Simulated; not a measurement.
**BrCl₃Si···H₂O: density, localisation and related maps**

```yaml
atoms:
  - { symbol: Si, position_ang: [0.6656, -0.3658, -0.6603] }
  - { symbol: O, position_ang: [-0.8498, -0.7785, 2.5225] }
  - { symbol: H, position_ang: [-1.3351, 0.0240, 2.6420] }
  - { symbol: Cl, position_ang: [1.4981, -0.0488, -2.5010] }
  - { symbol: Cl, position_ang: [0.1853, 1.4576, 0.1252] }
  - { symbol: Cl, position_ang: [-1.0042, -1.4987, -0.8997] }
  - { symbol: Br, position_ang: [2.1524, -1.3836, 0.6006] }
  - { symbol: H, position_ang: [-0.1882, -0.7724, 3.1976] }
```

Level of theory: RHF/def2-SVP.

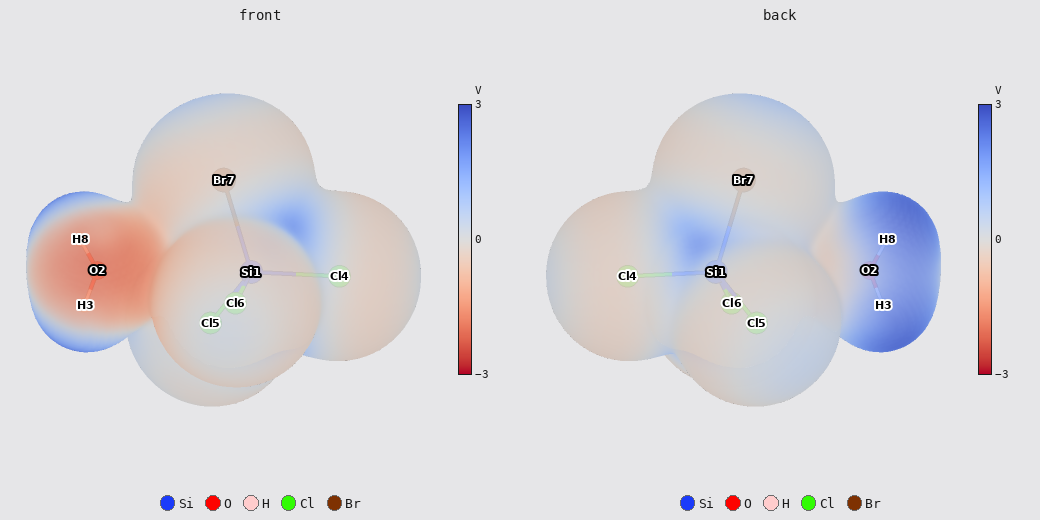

Figure 1. The molecular electrostatic potential painted on the density surface at 0.002 e/bohr³, seen from the front and from behind; the colour scale runs from red (negative) to blue (positive).

### Which sites attract a positive test charge, and which a negative one?

A positive charge is drawn to the negative regions and a negative charge to the positive ones. The most negative region (about −1.8 V, or −42 kcal/mol for a unit charge) lies over O2, the most positive (about +2.4 V, or +55 kcal/mol for a unit charge) over H3 and H8. Cl6 shows a σ-hole: about +0.2 V at the tip opposite its bond, against about −0.6 V, or −14 kcal/mol for a unit charge on its flanks. Br7 shows a σ-hole: about +0.7 V, or +16 kcal/mol for a unit charge at the tip opposite its bond, against about −0.1 V on its flanks. O2 is a likely acceptor of a hydrogen bond.

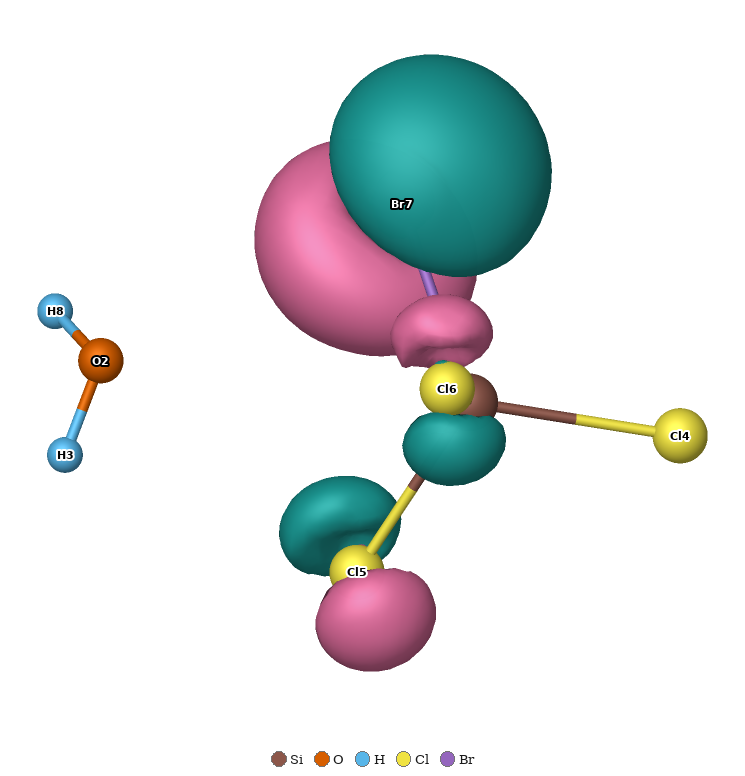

Figure 2. The HOMO−1 at ±0.15 Å⁻³ᐟ² (teal and pink are the two phases), seen at an oblique angle.

### Describe this orbital and give its energy.

Its weight (Hirshfeld) is mainly on Br7 (about 75 %), Cl5 (about 10 %) and Cl6 (about 5 %); largely a lone pair of Br7. Its energy is −11.94 eV.

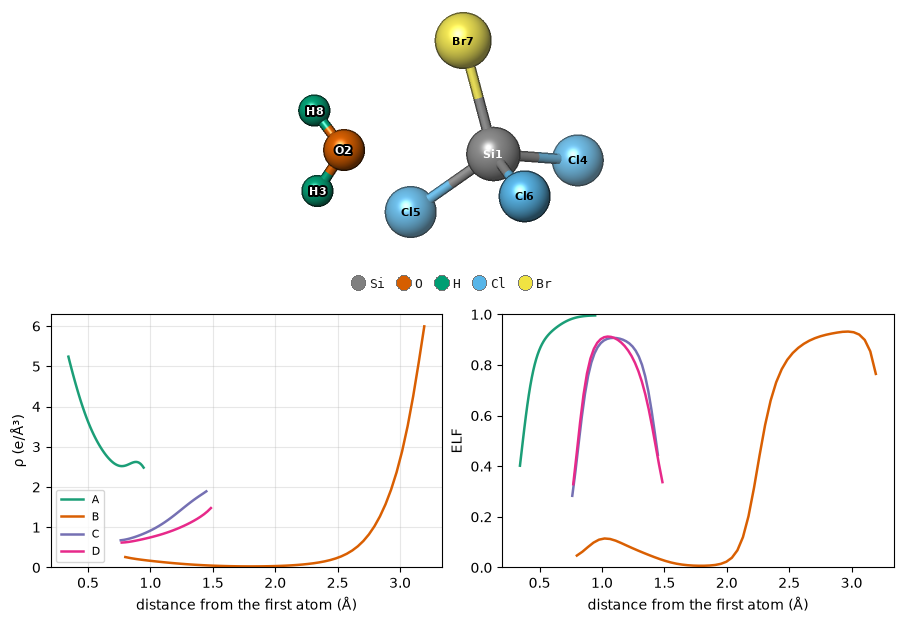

Figure 3. Total electron density and electron localisation function along straight lines between neighbouring atoms. The curves leave out the atomic cores. The structure is drawn too.

### Which curve belongs to which contact (O–H, Si–Br, Si–Cl and Si–O)? The first atom named is at distance zero.

Curve A: O–H (0.95 Å): ρ at the midpoint is about 3.9 e/Å³; the ELF climbs to about 1 towards the hydrogen, as it does in any bond to H: a covalent bond by its length. Curve B: Si1···O2 (3.55 Å): the density falls to about 0.03 e/Å³ on the way; the ELF dips to about 0 between them: a weak contact between the two molecules. Curve C: Si–Cl (2.03 Å): ρ is about 0.94 e/Å³ halfway; the ELF peaks at about 0.90 between the atoms, as expected for a shared but strongly polarised pair. Curve D: Si–Br (2.20 Å): ρ at the midpoint is about 0.83 e/Å³; the ELF peaks at about 0.90 between the atoms: a shared but strongly polarised pair.

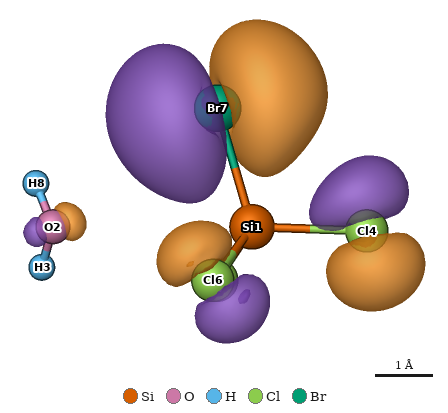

Figure 4. The HOMO at ±0.08 Å⁻³ᐟ² (orange and purple are the two phases), seen across its widest extent.

### What is the character of this orbital?

By Hirshfeld shares it lies mainly on Br7 (about 75 %) and Cl4 (about 10 %); largely a lone pair of Br7. Its energy is −11.87 eV.

The run behind this (8 atoms in its input) took 21 s of wall time on 4 threads of Arm Neoverse V1, with a peak memory of 0.36 GiB. The command was `dft run input.yaml --threads 4 --pin off --max-ram 5120MiB --backend cpu --events-out ev --progress --plain --runs-dir out`. The host was shared, so the time is rough. The program was a development build.
